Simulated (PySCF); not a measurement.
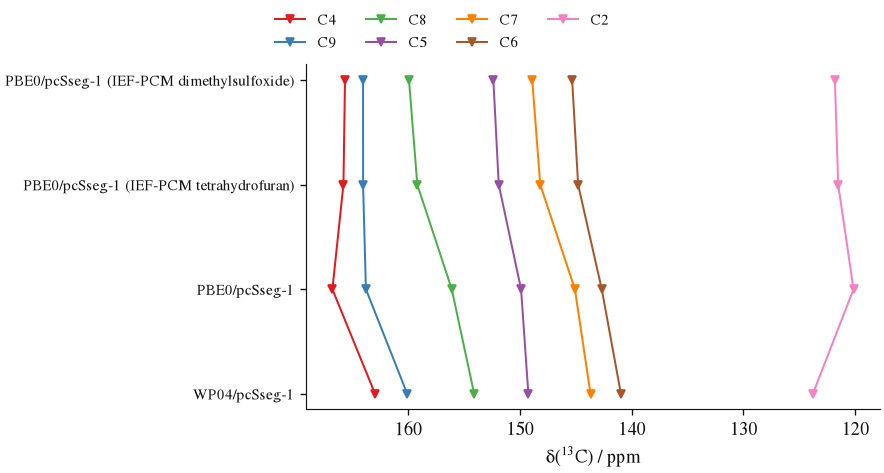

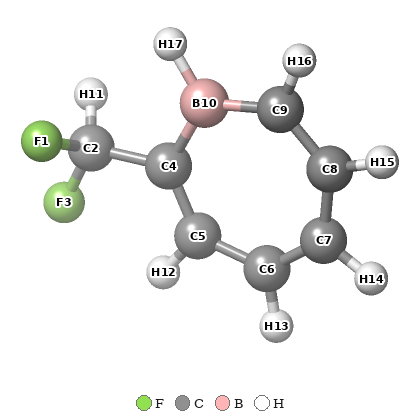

GIAO ¹³C shifts of C₇H₇BF₂, SMILES FC(F)C1=CC=CC=CB1 at several levels, one geometry, PySCF 2.14.0, at a PBE0-D3(BJ)/def2-SVP geometry (no frequency check); values of one conformer, averaged over nuclei that symmetry or rotation about single bonds exchange, these motions taken as fast; other conformers aren't averaged in; each against TMS at the same level.

How much does each signal move over these levels?

Answer.
```csv
atoms,lowest,highest,spread (ppm)
C4,163.0,166.8,3.8
C9,160.1,164.0,4.0
C8,154.1,159.9,5.8
C5,149.2,152.4,3.1
C7,143.7,148.9,5.2
C6,141.0,145.3,4.4
C2,120.2,123.8,3.6
```

Do all levels give the signals in the same order?

Answer. Yes, the order of the signals is the same at every level.

Timing: 4 timed runs behind this (inputs of 17 atoms) took 17 to 20 s of wall time each, on one thread of AMD EPYC 9R45. The hosts were shared with other jobs, which can slow a run.
